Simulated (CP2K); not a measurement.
# Methanol dimer: bond lengths

Methanol dimer (C₂H₈O₂), its geometry optimised with PBE in CP2K. Hydrogen atoms carry no label.

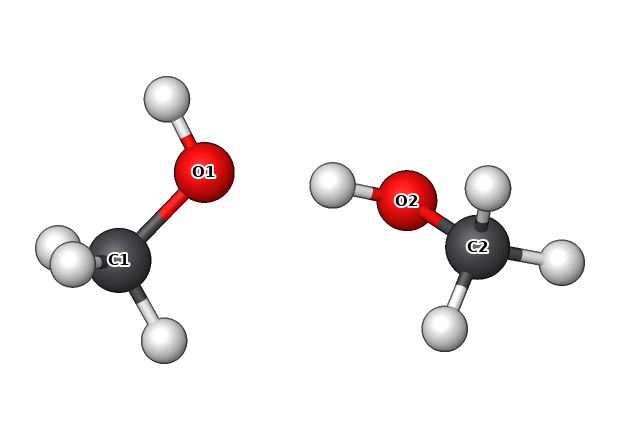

The atoms other than hydrogen don't lie in one plane.

| bond | length (Å) |
| --- | --- |
| C1–O1 | 1.442 |
| C2–O2 | 1.429 |

Cost of the run (CP2K, relaxation, PBE, C2H8O2, 12 atoms, basis TZV2P-MOLOPT): 3.1 min of wall time on 2 threads of Arm Neoverse N1, shared host.
